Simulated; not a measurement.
# The graphene bilayer (AB) between two gates

How do the bands of the graphene bilayer (AB) follow a displacement field between two gates?

Calculated with an electronic-structure code; plane-wave DFT, LDA, built-in PAW.

**1. Set-up**

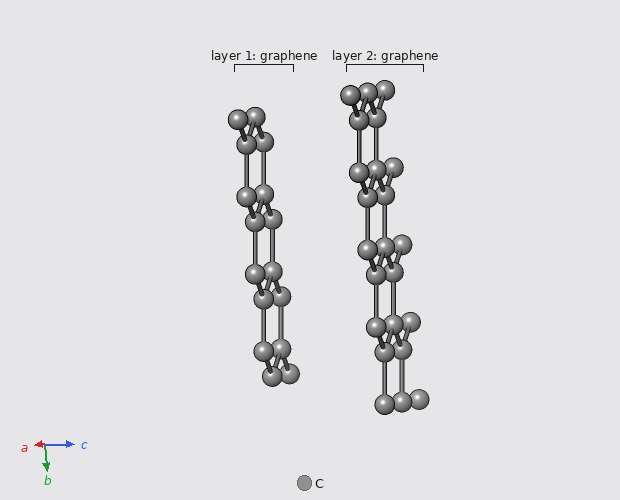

The starting structure, seen from the side, with the c axis across the page (carbon grey). 2×4×1 cells are drawn. Bonds to atoms that aren't drawn are left out. Some periodic images of atoms are drawn too.

The cell holds 4 atoms: 4 C. Its edges and angles: a = 2.467 Å, b = 2.467 Å, c = 21.350 Å, α = 90.0°, β = 90.0°, γ = 120.0°. Regions: layer 1: graphene, 2 atoms (2 C); layer 2: graphene, 2 atoms (2 C). Vacuum lies along c.

**2. Relaxing the slab**

The starting cell is a guess, so the in-plane lattice and the atoms are relaxed first, with the slab cut off from its images along the normal. The program lengthens the vector along the normal by itself, so c and the volume that it reports differ from the typed ones.

input.yaml reads:

```yaml
crystal:
  lattice:
    - [2.467, 0.0, 0.0]
    - [-1.2335, 2.1364846711, 0.0]
    - [0.0, 0.0, 21.35]
  atoms:
    - { symbol: C, position: [0.6666666667, 0.3333333333, 0.4215456674] }
    - { symbol: C, position: [0.3333333333, 0.6666666667, 0.4215456674] }
    - { symbol: C, position: [0.0, 0.0, 0.5784543326] }
    - { symbol: C, position: [0.6666666667, 0.3333333333, 0.5784543326] }
  periodic: [true, true, false]
kpoints:
  mp_grid: { grid: [18, 18, 1] }
hamiltonian:
  xc: lda
scf:
  occupations: { method: fermi_dirac, width: 0.05 }
  convergence: { dr2_threshold: 1.0e-09 }
relax:
  f_tol: 0.004
  max_steps: 90
  cell: {}
output:
  write_potential: true
  write_density: true
  volumetric_format: npy
```

Run with:

```console
$ dft run input.yaml --threads 4 --pin off --max-ram 6144MiB --backend cpu --events-out ev --progress --plain --runs-dir out
```

Numbers of over 12 decimals in the logs are rounded to 6 here.

What it wrote:

```text
Warning: crystal.periodic: the lattice vector that does not repeat stood 0.000° off the slab's normal, 21.350 Å along it as the deck builds it. The run solves the slab on a vector along the normal, 30.500 Å long, with every atom where it was (on the deck's vector they left 18.00 Å outside them, and the widest stretch free of ions among them is 3.35 Å). A fractional position that the run reports is one of the run's ce [...]
Warning: relax.cell: scf.convergence.dr2_threshold = 1e-9 eV is looser than the 2.24438552865e-10 eV advised for a relaxation that steers and ends on the stress (1e-10 eV for each atom of the cell: 4, times the square of relax.cell.stress_2d_tol = 0.05 N/m over 13.4 Å (the atoms' height at the walk's start and 5 Å past either face), 3.745e-2 GPa, over a crystal's default 0.05). What an SCF threshold leaves in a stress goes as its square root, and in the free energy as the threshold itself, and one threshold admits the most on a small cell: [figures from the program's tests cut] Set scf.convergence.dr2_threshold to 2.24438552865e-10 eV or tighter. [rest of the remark cut]
crystal.periodic: the lattice vector that does not repeat stood 0.000° off the slab's normal, 21.350 Å along it as the deck builds it. The run solves the slab on a vector along the normal, 30.500 Å long, with every atom where it was (on the deck's vector they left 18.00 Å outside them, and the widest stretch free of ions among them is 3.35 Å). A fractional position that the run reports is one of the run's cell, which [...]
Engine: dft, aarch64-unknown-linux-gnu
Pseudopotentials: kind: paw
Pseudopotential: C, paw, valence charge 4, recommended cutoff 420 eV (normal), C.paw
Functional definition: SPW92
  exchange = slater_x
  correlation = pw_c
Crystal: 4 atoms, lattice volume = 160.757 Å³
Basis set: ecut = 420 eV, 3035 PW (Γ)
Bands: 12, of which v1, the nominal top of the filled ones, is band 8 counted from 1 (7 counted from 0)
Symmetry: 12 space group operations
Space group: P-3m1 (ITA 164), of the structure as read, at distance tolerance 5.4e-5 Å
k-points: 37 of 324
Non-local potential: C, projectors of the file, l = 0: 2, l = 1: 2, l = 2: 1
PAW form: soft (Blöchl's): semilocal exchange-correlation on the pseudo side does not see the compensation charge
PAW frozen core: C, regenerated for the run's functional, and the local potential with it (the file was generated under x = pbe(κ = 0.804, μ = 0.219515), c = pbe(β = 0.066725))
PAW one-centre angular grid: C, 110 points (default); XC on 64 Gauss nodes
Initial density: superposition of atomic densities (neutral atoms: chi_scale 0, normalization atom), corrected by the library's trained network
Initial wavefunctions: pseudopotential atomic-orbital guess
Functional: x = slater, c = lda
SCF iter   1: F=—  HF=-971.861592 eV  |F-HF|=—  |Δ(HF+E_count)|=         —  Δρ=3.06e-3  dr2=8.24e-3  ethr=1.77e-3  ⟨swp⟩=10.1  Hψ=4185  notcnv=0
preconditioner: auto → LDOS  [metal: Δε(μ)=0.370 eV  Ē_g=14.825 eV  σ=0.050 eV  W_gap=0.50  n_scr=18 (ndim 8)  ℏωp=11.7 eV  f_vac=0.757  D(μ)=0.12/eV (n_scr^D=2)  β→1.0]
SCF iter   2: F=—  HF=-971.864475 eV  |F-HF|=—  |Δ(HF+E_count)|=   2.88e-3  Δρ=1.07e-3  dr2=8.43e-3  ethr=5.15e-5  ⟨swp⟩=4.4  Hψ=1568  notcnv=0
SCF iter   3: F=—  HF=-971.862295 eV  |F-HF|=—  |Δ(HF+E_count)|=   2.18e-3  Δρ=4.17e-4  dr2=1.01e-3  ethr=5.15e-5  ⟨swp⟩=3.1  Hψ=873  notcnv=0
SCF iter   4: F=—  HF=-971.862090 eV  |F-HF|=—  |Δ(HF+E_count)|=   2.04e-4  Δρ=9.03e-5  dr2=3.64e-5  ethr=6.30e-6  ⟨swp⟩=3.4  Hψ=902  notcnv=0
SCF iter   5: F=—  HF=-971.862088 eV  |F-HF|=—  |Δ(HF+E_count)|=   2.10e-6  Δρ=1.40e-5  dr2=4.35e-7  ethr=2.27e-7  ⟨swp⟩=2.6  Hψ=898  notcnv=0
SCF iter   6: F=—  HF=-971.862105 eV  |F-HF|=—  |Δ(HF+E_count)|=   1.72e-5  Δρ=6.33e-6  dr2=6.25e-8  ethr=2.72e-9  ⟨swp⟩=3.3  Hψ=959  notcnv=0
SCF iter   7: F=—  HF=-971.862105 eV  |F-HF|=—  |Δ(HF+E_count)|=   1.39e-8  Δρ=9.95e-7  dr2=1.31e-9  ethr=3.90e-10  ⟨swp⟩=2.5  Hψ=793  notcnv=0
SCF iter   8: F=-971.862105 eV  HF=-971.862105 eV  |F-HF|=1.85e-10  |Δ(HF+E_count)|=  5.61e-10  Δρ=2.09e-7  dr2=2.08e-10  ethr=6.25e-12  ⟨swp⟩=10.6  Hψ=3051  notcnv=0
SCF 1 converged in 8 iterations: F = -971.862105 eV  dr2 = 2.08e-10
  greatest PAW one-centre occupation: 0.665 electrons in one spin orbital (limit 2), on the C atom at site 3 (counted from 0), in its partial waves of l = 0
relax step   1: F+E_penalty+E_count = -971.86210513 eV  Δ(F+E_penalty+E_count) = +0.000e0 eV  max|allowed force component| = 1.450e-2 eV/Å  Δτ_max = 0.0000 Å  P = -7.548 N/m  Ω = 160.757 Å³  fix = [c, alpha, beta]  reactions: c -0.000 N/m  (8 SCF iters, accepted)
Crystal: 4 atoms, lattice volume = 158.861 Å³
Basis set: ecut = 420 eV, 2999 PW (Γ)
Initial density: handed on by an earlier stage of this run
Initial wavefunctions: those handed on with the density
iter 1 solved again at ethr=4.51e-4 eV; its pass at ethr=3.10e-3 eV (dr2=7.21e-2 eV) is discarded
SCF iter   1: F=—  HF=-971.907360 eV  |F-HF|=—  |Δ(HF+E_count)|=         —  Δρ=7.58e-3  dr2=7.17e-2  ethr=4.51e-4  ⟨swp⟩=2.0  Hψ=4151  notcnv=0
preconditioner: auto → LDOS  [metal: Δε(μ)=0.414 eV  Ē_g=15.017 eV  σ=0.050 eV  W_gap=0.50  n_scr=18 (ndim 8)  ℏωp=11.8 eV  f_vac=0.762  D(μ)=0.12/eV (n_scr^D=2)  β→1.0]
SCF iter   2: F=—  HF=-971.918847 eV  |F-HF|=—  |Δ(HF+E_count)|=   1.15e-2  Δρ=4.51e-3  dr2=1.21e-1  ethr=4.48e-4  ⟨swp⟩=4.3  Hψ=1304  notcnv=0
SCF iter   3: F=—  HF=-971.883544 eV  |F-HF|=—  |Δ(HF+E_count)|=   3.53e-2  Δρ=5.66e-4  dr2=5.69e-4  ethr=4.48e-4  ⟨swp⟩=4.2  Hψ=1195  notcnv=0
SCF iter   4: F=—  HF=-971.883420 eV  |F-HF|=—  |Δ(HF+E_count)|=   1.24e-4  Δρ=1.36e-4  dr2=1.41e-5  ethr=3.55e-6  ⟨swp⟩=3.3  Hψ=1048  notcnv=0
SCF iter   5: F=—  HF=-971.883422 eV  |F-HF|=—  |Δ(HF+E_count)|=   1.77e-6  Δρ=2.13e-5  dr2=2.14e-7  ethr=8.80e-8  ⟨swp⟩=3.0  Hψ=881  notcnv=0
SCF iter   6: F=—  HF=-971.883437 eV  |F-HF|=—  |Δ(HF+E_count)|=   1.56e-5  Δρ=8.59e-6  dr2=1.02e-7  ethr=1.33e-9  ⟨swp⟩=2.7  Hψ=882  notcnv=0
SCF iter   7: F=—  HF=-971.883437 eV  |F-HF|=—  |Δ(HF+E_count)|=   2.62e-8  Δρ=8.55e-7  dr2=1.55e-9  ethr=6.38e-10  ⟨swp⟩=2.4  Hψ=776  notcnv=0
SCF iter   8: F=-971.883437 eV  HF=-971.883437 eV  |F-HF|=9.07e-11  |Δ(HF+E_count)|=  9.00e-10  Δρ=1.84e-7  dr2=4.26e-11  ethr=6.25e-12  ⟨swp⟩=10.8  Hψ=3195  notcnv=0
SCF 2 converged in 8 iterations: F = -971.883437 eV  dr2 = 4.26e-11
  greatest PAW one-centre occupation: 0.669 electrons in one spin orbital (limit 2), on the C atom at site 3 (counted from 0), in its partial waves of l = 0
[...]
SCF iter   5: F=—  HF=-971.885288 eV  |F-HF|=—  |Δ(HF+E_count)|=   1.22e-5  Δρ=1.02e-4  dr2=1.29e-5  ethr=2.08e-7  ⟨swp⟩=2.6  Hψ=864  notcnv=0
SCF iter   6: F=—  HF=-971.885288 eV  |F-HF|=—  |Δ(HF+E_count)|=   1.73e-7  Δρ=2.74e-5  dr2=8.35e-7  ethr=8.08e-8  ⟨swp⟩=2.3  Hψ=756  notcnv=0
SCF iter   7: F=—  HF=-971.885304 eV  |F-HF|=—  |Δ(HF+E_count)|=   1.54e-5  Δρ=3.92e-6  dr2=1.66e-8  ethr=5.22e-9  ⟨swp⟩=3.0  Hψ=867  notcnv=0
SCF iter   8: F=-971.885304 eV  HF=-971.885304 eV  |F-HF|=1.05e-10  |Δ(HF+E_count)|=   3.49e-9  Δρ=5.39e-7  dr2=3.42e-10  ethr=6.25e-12  ⟨swp⟩=9.2  Hψ=3526  notcnv=0
SCF 3 converged in 8 iterations: F = -971.885304 eV  dr2 = 3.42e-10
  greatest PAW one-centre occupation: 0.671 electrons in one spin orbital (limit 2), on the C atom at site 3 (counted from 0), in its partial waves of l = 0
relax step   3: F+E_penalty+E_count = -971.88530388 eV  Δ(F+E_penalty+E_count) = -1.866e-3 eV  max|allowed force component| = 2.084e-2 eV/Å  Δτ_max = 0.0841 Å  P = +0.862 N/m  Ω = 157.611 Å³  energy of the carried Pulay correction = +2.897e-3 eV  fix = [c, alpha, beta]  reactions: c +0.000 N/m  (8 SCF iters, accepted)
[...]
relax step   4: F+E_penalty+E_count = -971.88708267 eV  Δ(F+E_penalty+E_count) = -1.779e-3 eV  max|allowed force component| = 4.566e-3 eV/Å  Δτ_max = 0.0476 Å  P = +0.014 N/m  Ω = 157.907 Å³  energy of the carried Pulay correction = +2.622e-3 eV  fix = [c, alpha, beta]  reactions: c +0.000 N/m  (8 SCF iters, accepted)
[...]
relax step   5: F+E_penalty+E_count = -971.88719283 eV  Δ(F+E_penalty+E_count) = -1.102e-4 eV  max|allowed force component| = 2.291e-3 eV/Å  Δτ_max = 0.0194 Å  P = +0.022 N/m  Ω = 157.900 Å³  energy of the carried Pulay correction = +2.628e-3 eV  fix = [c, alpha, beta]  reactions: c +0.000 N/m  (8 SCF iters, accepted)
[...]
relax step   6: F+E_penalty+E_count = -971.88719833 eV  Δ(F+E_penalty+E_count) = -5.505e-6 eV  max|allowed force component| = 1.544e-4 eV/Å  Δτ_max = 0.0052 Å  P = -0.001 N/m  Ω = 157.910 Å³  energy of the carried Pulay correction = +2.619e-3 eV  fix = [c, alpha, beta]  reactions: c -0.000 N/m  (7 SCF iters, accepted)
[...]
relax step   7: F+E_penalty+E_count = -971.88493862 eV  Δ(F+E_penalty+E_count) = +2.260e-3 eV  max|allowed force component| = 1.766e-4 eV/Å  Δτ_max = 0.0000 Å  P = -0.084 N/m  Ω = 157.910 Å³  fix = [c, alpha, beta]  reactions: c -0.000 N/m  stress off target by 8.37e-2 N/m on what of the cell is left free  SCF on the basis re-selected at this cell (its energy is not comparable with the rows above)  (4 SCF iters)
[...]
relax step   8: F+E_penalty+E_count = -971.88497051 eV  Δ(F+E_penalty+E_count) = -3.189e-5 eV  max|allowed force component| = 6.669e-5 eV/Å  Δτ_max = 0.0004 Å  P = +0.005 N/m  Ω = 157.878 Å³  energy of the carried Pulay correction = +2.919e-5 eV  fix = [c, alpha, beta]  reactions: c +0.000 N/m  (5 SCF iters, accepted)
iter 1 solved again at ethr=4.33e-7 eV; its pass at ethr=3.10e-3 eV (dr2=6.93e-5 eV) is discarded
SCF iter   1: F=—  HF=-971.884912 eV  |F-HF|=—  |Δ(HF+E_count)|=         —  Δρ=9.98e-7  dr2=3.32e-10  ethr=4.33e-7  ⟨swp⟩=5.2  Hψ=6188  notcnv=0
eigensolver tolerance schedule: the retry pair's looser diagonalisation over-reported the residual by 208630.05 of it (diagonalisation noise at an unbounded share of the residual, at the tolerance the schedule requests for it); recorded, not acted on — ethr = c·dr2/N_el stays at c = 1.0e-1
preconditioner: auto → LDOS  [metal: Δε(μ)=0.381 eV  Ē_g=14.964 eV  σ=0.050 eV  W_gap=0.50  n_scr=18 (ndim 8)  ℏωp=11.8 eV  f_vac=0.761  D(μ)=0.12/eV (n_scr^D=2)  β→1.0]
SCF iter   2: F=—  HF=-971.884925 eV  |F-HF|=—  |Δ(HF+E_count)|=   1.27e-5  Δρ=6.07e-7  dr2=6.24e-10  ethr=2.08e-12  ⟨swp⟩=19.4  Hψ=4786  notcnv=0
SCF iter   3: F=-971.884925 eV  HF=-971.884925 eV  |F-HF|=4.31e-11  |Δ(HF+E_count)|=  2.22e-10  Δρ=2.44e-7  dr2=5.83e-11  ethr=2.08e-12  ⟨swp⟩=6.8  Hψ=2823  notcnv=0
SCF 9 converged in 3 iterations: F = -971.884925 eV  dr2 = 5.83e-11
relax step   9: F+E_penalty+E_count = -971.88492457 eV  Δ(F+E_penalty+E_count) = +4.594e-5 eV  max|allowed force component| = 6.454e-5 eV/Å  Δτ_max = 0.0000 Å  P = +0.005 N/m  Ω = 157.878 Å³  fix = [c, alpha, beta]  reactions: c +0.000 N/m  stress off target by 4.51e-3 N/m on what of the cell is left free  SCF on the basis re-selected at this cell (its energy is not comparable with the rows above)  (3 SCF iters)
basis re-selected at this cell: Δ(F+E_penalty+E_count) = +4.594e-5 eV, ΔP = -0.001 N/m vs the last step (what re-selecting the basis moved, of the pressure what is left beyond the Pulay correction that the steps carried, after the strain that the cell walked since its last selection, with what the two solves' SCF thresholds leave and, on support functions, any second-order correction that the steps lacked; it is no m [...]
WARN: The output density's exchange-correlation potential varies sharply where the density is thin. Do not read a vacuum level from v_tot or v_xc, or from such a field of the output density. On a cell that repeats whose density bears no net charge and no dipole along the vacuum's axis use v_es (v_loc + v_h of the components); under efield.dipole_correction with no amplitude use v_es + v_field, which holds any externa [...]
SCF converged after 3 iterations
Free energy (F): -971.884925 eV
Harris-Foulkes:  -971.884925 eV  (|F-HF|=4.31e-11)
Internal energy: -971.884062 eV  (E = F + TS)
E sigma→0 (E₀):  -971.884493 eV
Entropy (-TS):   -0.000862 eV (-0.216 meV/atom)
Fermi energy:    -4.516805 eV
--- Per-component energies (eV) ---
  E_band       = -218.491346
  E_kinetic    = 366.126692
  E_local      = -25888.143161  (includes V_loc(G=0)·N_el)
  E_nonlocal   = 114.297498
  E_hartree    = 12728.603350
  E_xc         = -190.577943
  E_vxc        = -236.960354  (∫ρ·V_xc dr)
  E_paw        = -367.860992  (= ΣΔE_a)
  E_vpaw       = -31.019308  (= ΣTr[D̂ρ^β])
  E_aug_tail   = 0.000038  (compensation charges beyond the density's cutoff)
  E_ewald      = 12265.419126
  E_core_change = 0.251330  (= ΣΔE_core)
  E_smearing   = -0.000862  (= −TS)
  E_closure    = 0.000000  (closes the sum)
  Σ components = -971.884925   (vs F -971.884925, Δ=0.00e0)
--- Forces (eV/Å), atoms counted from 1 ---
  atom   1  C      0.00000000     0.00000000     0.00006454
  atom   2  C      0.00000000    -0.00000000    -0.00006438
  atom   3  C      0.00000000     0.00000000     0.00006438
  atom   4  C      0.00000000    -0.00000000    -0.00006454
  max |Σ_I F_I| component: 1.48e-16 eV/Å
--- 2D stress c σ (N/m, compression-positive) ---
        0.004506      -0.000000      -0.000000
       -0.000000       0.004506       0.000000
       -0.000000       0.000000       0.000000
  P = ½ c Tr σ = 0.0045 N/m
--- Band table (eV; the first three rows and the last of 37) ---
  k-point 0: bands = [... 4 lower, -7.5163, -7.5163, -7.5064, -7.5064, -1.0478, -0.5449, 0.3521, 0.5087]
  k-point 1: bands = [... 4 lower, -7.8115, -7.7975, -7.6785, -7.6656, -0.9494, -0.4444, 0.4543, 0.6113]
  k-point 2: bands = [... 4 lower, -8.6251, -8.6014, -8.1079, -8.0902, -0.6541, -0.1428, 0.7610, 0.9191]
  k-point 36: bands = [... 4 lower, -15.2746, -15.2746, -4.8748, -4.5168, -4.5168, -4.1360, 5.8363, 5.8363]
  the weakly bound empty levels are not read free of the cell's end (no_gap_told)
--- Relaxed structure (7 steps of the walk, 7 accepted, 2 SCFs on fresh bases) ---
  F+E_penalty+E_count = -971.88492457 eV   max|allowed force component| = 6.454e-5 eV/Å   (the final SCF, on the basis selected at the relaxed cell)
  cell:  # Å, volume = 157.8778 Å³
    - [2.444811, 0, 0]
    - [-1.222405, 2.117268, 0]
    - [0, 0, 30.500000]
  atoms:
    - { symbol: C, position: [0.666667, 0.333333, 0.295655] }
    - { symbol: C, position: [0.333333, 0.666667, 0.295635] }
    - { symbol: C, position: [-1.4603593250260807e-19, -5.580322309626303e-17, 0.404365] }
    - { symbol: C, position: [0.666667, 0.333333, 0.404345] }
```

The job ended after 10 s (4 threads of Arm Neoverse V2, shared host; peak memory 0.43 GiB).

Relaxation path:

```csv
step,energy less that of the first step (eV),largest force component (eV/Å),volume (Å³)
1,0.0000,0.0145,160.76
2,-0.0213,0.0094,158.86
3,-0.0232,0.0208,157.61
4,-0.0250,0.0046,157.91
5,-0.0251,0.0023,157.90
6,-0.0251,0.0002,157.91
7*,-0.0228,0.0002,157.91
8,-0.0229,0.0001,157.88
9*,-0.0228,0.0001,157.88
```

Relaxation steps marked * repeat the geometry before them on a plane-wave basis chosen anew for their cell, so energy and pressure can jump there.

The run keeps the 12 symmetry operations that it works with, so distortions that break them were not tested.

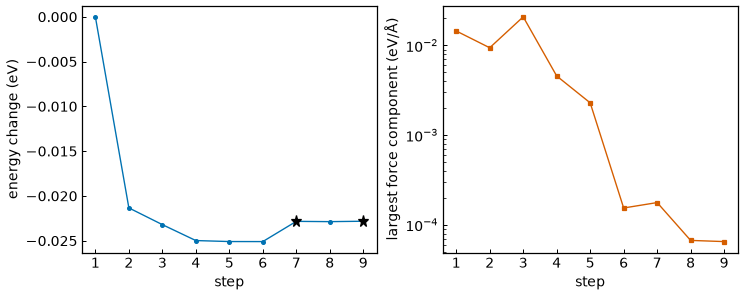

Energy and largest force along the relaxation. Stars mark steps on a basis chosen anew.

```csv
cell as run,before,after,change
a (Å),2.467,2.445,-0.9 %
b (Å),2.467,2.445,-0.9 %
```

The atoms that moved most (Å, along periodic axes as changes of fractional coordinates times the final cell, across vacuum about the mean position):

```csv
atom,dx,dy,dz,length
C4,0.000,0.000,-0.017,0.017
C1,0.000,0.000,0.017,0.017
C2,0.000,0.000,0.017,0.017
C3,0.000,0.000,-0.017,0.017
```

The relaxed structure:

```xyz
4
Lattice="2.4448 0.0000 0.0000 -1.2224 2.1173 0.0000 0.0000 0.0000 30.5000" Properties=species:S:1:pos:R:3
C     1.2224    0.7058    9.0175
C     0.0000    1.4115    9.0169
C     0.0000    0.0000   12.3331
C     1.2224    0.7058   12.3325
```

Numbers from this step:

```
energy at zero smearing : -971.8845 eV
```

The lattice constant a goes from 2.467 to 2.445 Å.

(Continued in part 2 of 3.)

[Logs are printed without paths, hosts, clocks, repeated set-up lines and the standing remarks that a program may print on its own settings, such as how far it seeks lower states.]

[Hosts, paths, dates, database ids (printed as entryN), source tags and the programs' standing remarks are cut or masked in the printed files.]

[Maps of the electrostatic potential energy from the program leave out the sawtooth potential of an applied field or a dipole correction, so their vacuum need not be flat; planar profiles and work functions include it.]
